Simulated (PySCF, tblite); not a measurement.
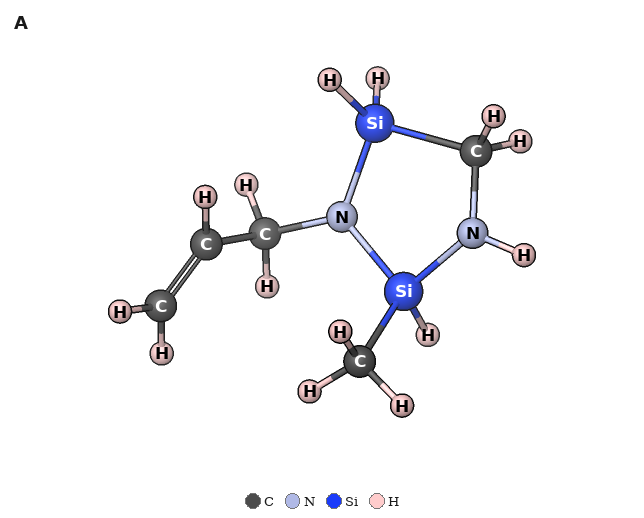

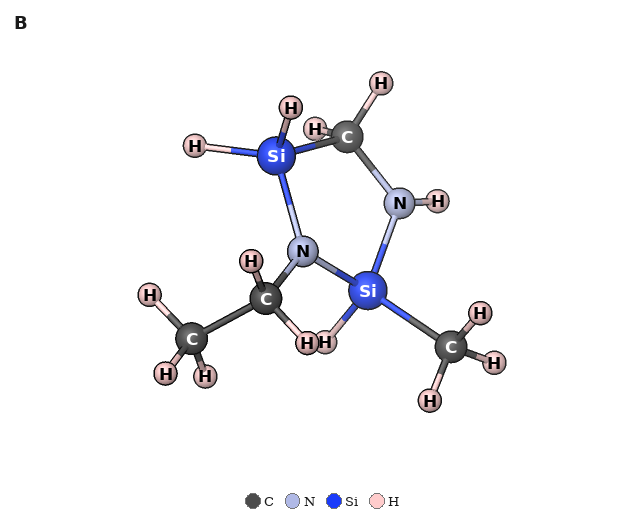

Two related species, optimised with GFN2-xTB; properties computed with PySCF 2.14.0. Both: charge 0, singlet.

> Identify both.

A is C5H14N2Si2 (C=CCN1[SiH2]CN[Si@H]1C), B is C4H14N2Si2 (CCN1[SiH2]CN[Si@H]1C).

Compare them. With PBE0/pcSseg-1: dipole moment (D), HOMO–LUMO gap (eV), HOMO energy (Kohn–Sham orbital) (eV).

```
                            quantity      A      B
                   dipole moment (D)   0.66   0.51
                  HOMO–LUMO gap (eV)   6.74   7.08
HOMO energy (Kohn–Sham orbital) (eV)  −6.49  −6.43
```

Each is one conformer, and GFN2-xTB frequency runs at these geometries show minima.

The geometry is semi-empirical. Around Si such bond lengths and angles can be off by a tenth of an ångström or more and by several degrees, and values that hang on the shape move with them.

Wall time of the runs with 22 to 23 atoms in the input: PBE0/pcSseg-1 NMR shielding in PySCF (2 runs), 62 to 64 s each. They ran on one thread of Arm Neoverse V1. The hosts were shared with other jobs.
